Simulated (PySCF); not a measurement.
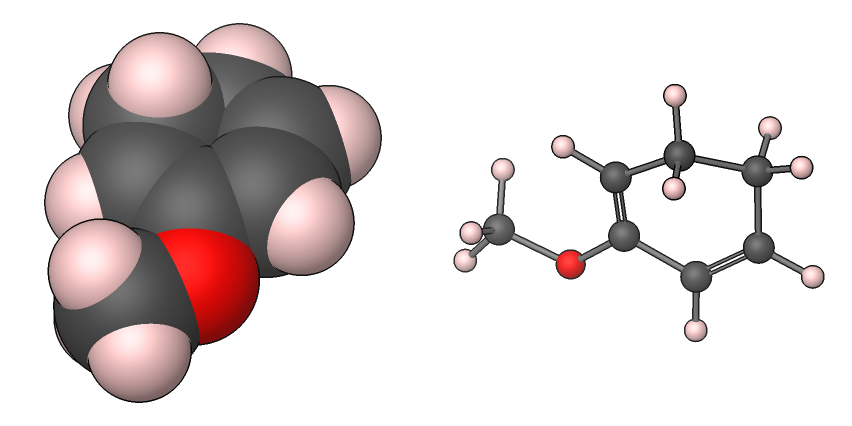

Both panels show the same species. Colours: carbon dark grey, oxygen red, hydrogen pink.

The computed structure is the end point of a GFN2-xTB optimisation. No frequency run is at hand to confirm it as a minimum.

> Which formula does it have?

C₇H₁₀O, 18 atoms: 7 carbon, 10 hydrogen and 1 oxygen.

> What is its SMILES?

COC1=CCCC=C1

More results for the same structure follow; atom numbers are the same in all pictures, views and colours differ.

### Geometry

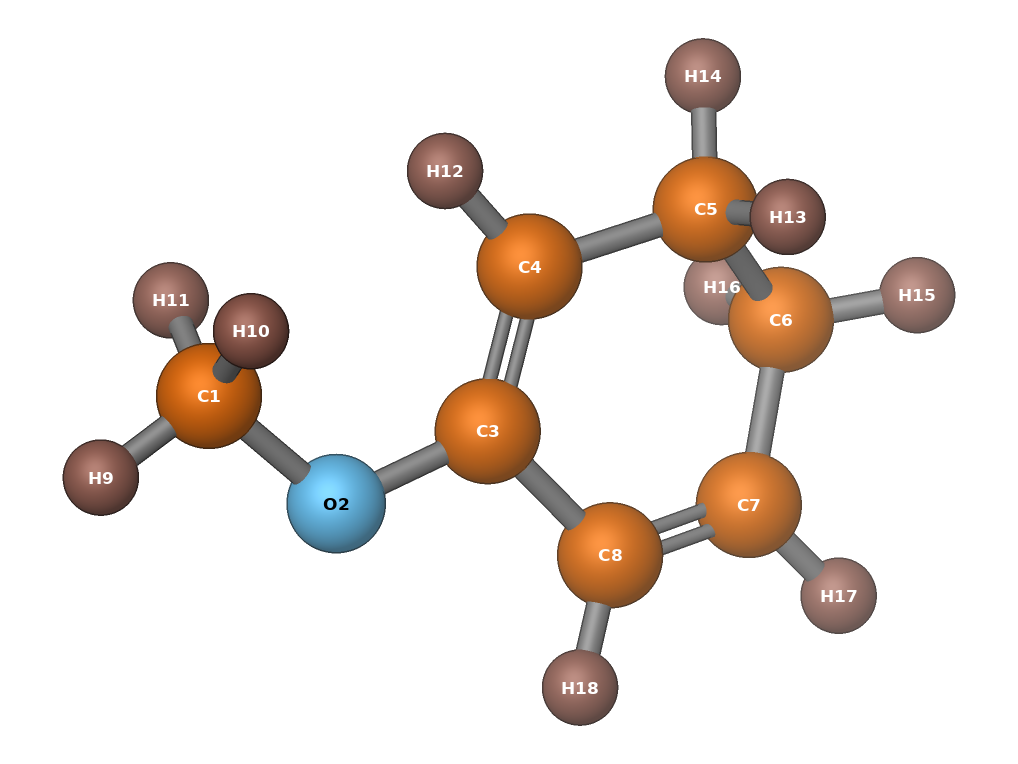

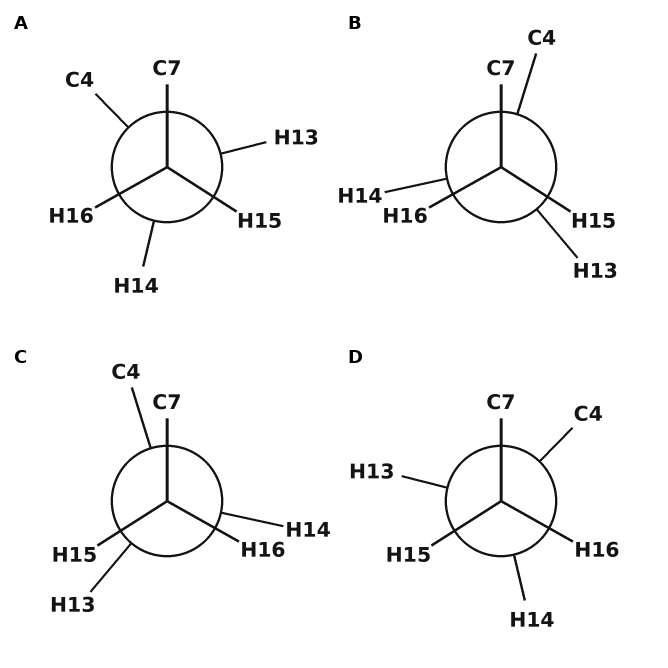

Atoms fade into the background with distance from the viewer. Bonds that would overlap in a projection are set slightly apart. No frequency run is at hand to confirm it as a minimum.

> Which Newman projection shows the view along C6–C5, with C6 in front?

A. The torsion angle C7–C6–C5–C4 is −44°, synclinal (gauche).

### Quadrupole coupling

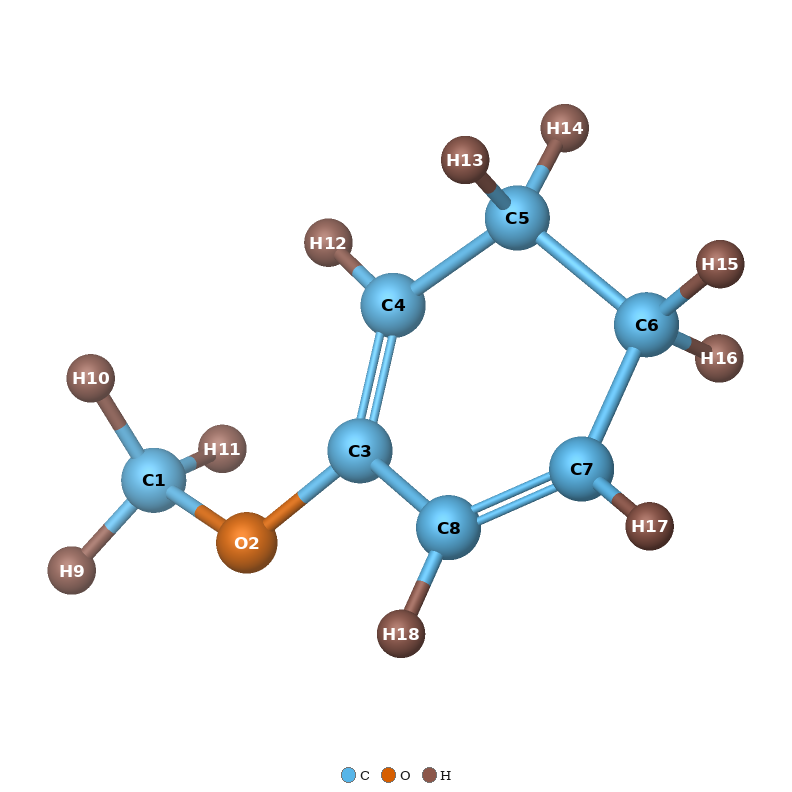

No frequency run is at hand to confirm it as a minimum. Electric field gradients from the ground-state density, PBE0/pcSseg-1 (PySCF 2.14.0), non-relativistic apart from any core potentials.

Give the largest field-gradient component, the quadrupole coupling constant and the asymmetry for 17O at O2 (Q = −25.6 mb).

```json
{"atom": "O2", "V_zz (a.u.)": "1.906", "e²qQ/h (MHz)": "−11.47", "η": "0.71"}
```

### NMR shielding

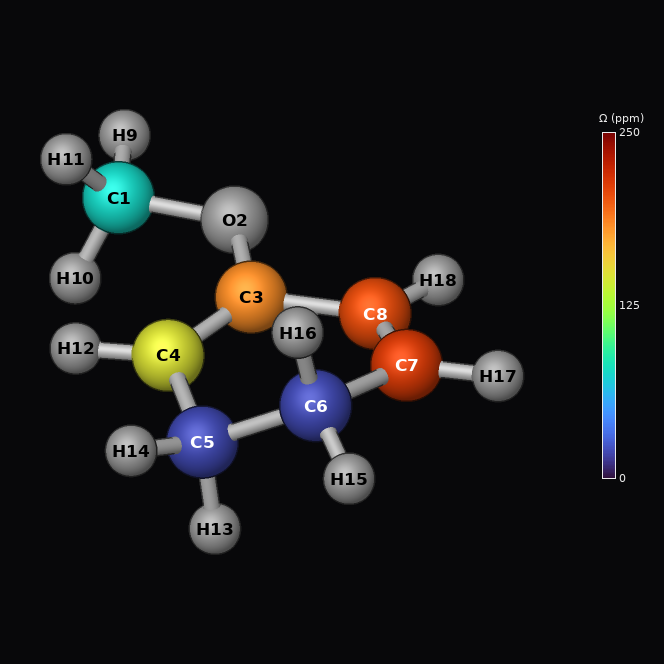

The C atoms are coloured by the span of their shielding tensor. No frequency run is at hand to confirm it as a minimum. Properties computed with GIAO PBE0/pcSseg-1 NMR shielding, non-relativistic, gas phase (PySCF 2.14.0). Principal shieldings σ11 ≤ σ22 ≤ σ33, span Ω = σ33 − σ11, skew κ = 3(σiso − σ22)/Ω.

Give the shielding tensors of the C atoms.

| atom | σ11 | σ22 | σ33 | σiso | Ω | κ |
| --- | --- | --- | --- | --- | --- | --- |
| C1 | 102.1 | 114.3 | 178.9 | 131.8 | 76.8 | 0.68 |
| C3 | −77.2 | 45.7 | 104.5 | 24.3 | 181.7 | −0.35 |
| C4 | 20.2 | 88.9 | 167.1 | 92.1 | 146.9 | 0.06 |
| C5 | 150.9 | 162.6 | 171.2 | 161.6 | 20.3 | −0.15 |
| C6 | 149.3 | 162.7 | 169.0 | 160.3 | 19.7 | −0.36 |
| C7 | −55.2 | 49.6 | 157.4 | 50.6 | 212.6 | 0.01 |
| C8 | −54.6 | 68.2 | 149.9 | 54.5 | 204.5 | −0.20 |

Shieldings and span in ppm.

### Electronic properties

No frequency run is at hand to confirm it as a minimum. Method: PBE0/def2-SVPD, gas phase (PySCF 2.14.0). Excitations: vertical, linear response.

Computed properties:

- dipole moment: 1.05 D
- HOMO energy (Kohn–Sham orbital): −5.90 eV
- LUMO energy (Kohn–Sham orbital): −0.47 eV
- HOMO–LUMO gap: 5.42 eV
- mean static polarisability: 85.6 bohr³
- lowest vertical singlet excitation: 4.65 eV
- its oscillator strength: 0.069
- brightest of the 6 lowest singlets: 6.63 eV
- its oscillator strength: 0.07

### Bond orders

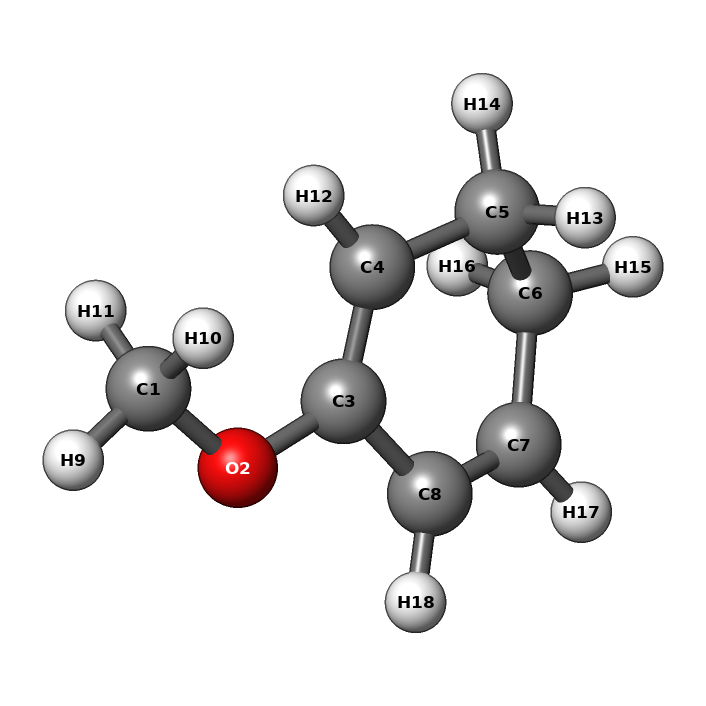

Every bond is drawn as one stick. No frequency run is at hand to confirm it as a minimum. Computed with PBE0/pcSseg-1 (PySCF 2.14.0).

> Which bond between heavy atoms has the highest Mayer bond order?

C7–C8, 1.86, at a length of 1.329 Å.

List the Mayer bond orders of C1–O2, O2–C3, C3–C4, C3–C8, C4–C5, C5–C6, C6–C7, C7–C8 (bonds between heavy atoms, one of each equivalent set).

```csv
bond,Mayer order,length (Å)
C1–O2,0.92,1.403
O2–C3,1.01,1.368
C3–C4,1.73,1.336
C3–C8,1.09,1.459
C4–C5,1.03,1.503
C5–C6,1.06,1.528
C6–C7,1.04,1.499
C7–C8,1.86,1.329
```

Wall times with 18 atoms in the input: PBE0/pcSseg-1 NMR shielding, 44 s; TDDFT PBE0/def2-SVPD, 65 s. They ran on one thread of Intel Xeon at 2.7 GHz. Each time covers all that its run computed. The hosts were shared with other jobs, which can slow a run.
